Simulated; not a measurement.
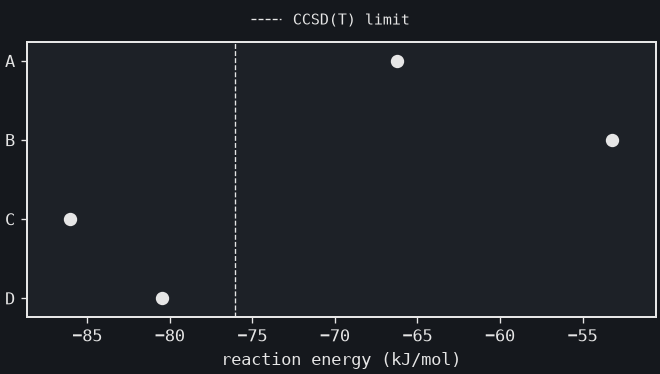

Electronic reaction energy of AlSiNH₆O ([NH2][Al]([OH])[SiH3]) + CHF₃O (OC(F)(F)F) → CH₃F₃OSi (FC(F)(F)O[SiH3]) + AlNH₄O ([NH2][AlH][OH]) (SMILES in brackets) at several levels (functionals in def2-TZVPP unless a basis is named), isolated molecules at PBE0-D4 triple-zeta geometries, minima by their frequencies, no zero-point or thermal terms. The line is frozen-core CCSD(T) at the basis limit (MP2 extrapolated from triple and quadruple zeta, plus CCSD(T) less MP2 in a smaller set). No dispersion term is added to BHLYP. The distance of CCSD(T)/def2-SVP to the limit includes basis error.

**The letters stand for B97M-V, BHLYP, CCSD(T)/def2-SVP and revPBE-D4. Which is which?**

A: CCSD(T)/def2-SVP (−66.3 kJ/mol); B: revPBE-D4 (−53.2 kJ/mol); C: BHLYP (−86.0 kJ/mol); D: B97M-V (−80.5 kJ/mol).
